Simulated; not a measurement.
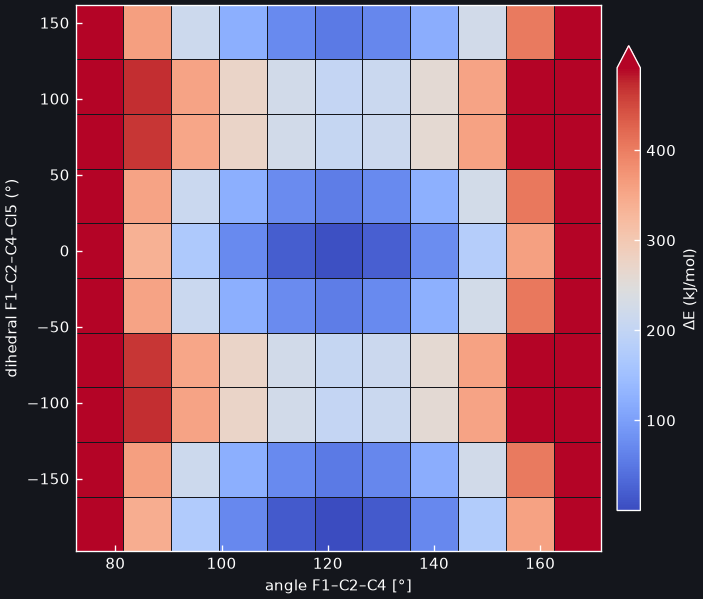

Energy landscape of C₂Cl₂FI, SMILES FC(Cl)=C(Cl)I. The first coordinate is: angle F1–C2–C4; the second: dihedral F1–C2–C4–Cl5. Nothing is relaxed (all other coordinates rigid). The grid has 11 × 10 points; 66 points were computed and 44 follow by symmetry. Points are written as (first, second). All energies are given in kJ/mol relative to the relaxed molecule at the same level. The dihedral twists a double bond; near 90° a spin-restricted reference is unreliable. The calculation used RKS PBE0-D4/def2-SVP.

Drawn: one coloured cell a grid point, one colour for all values above the top of the scale. 

**Summarise what can be read from the map.**

The lowest grid point is at (122°, −180°), 0 kJ/mol from the relaxed molecule at the same level. Some other grid points that lie below all their computed neighbours, which need not make them true minima: (122°, 0°) (5 kJ/mol higher). The highest grid point, (167°, −72°), lies 843 kJ/mol above the lowest.

The whole map (66 points run) took 8.1 min on 1 thread of Arm Neoverse V1, with other jobs on the host.
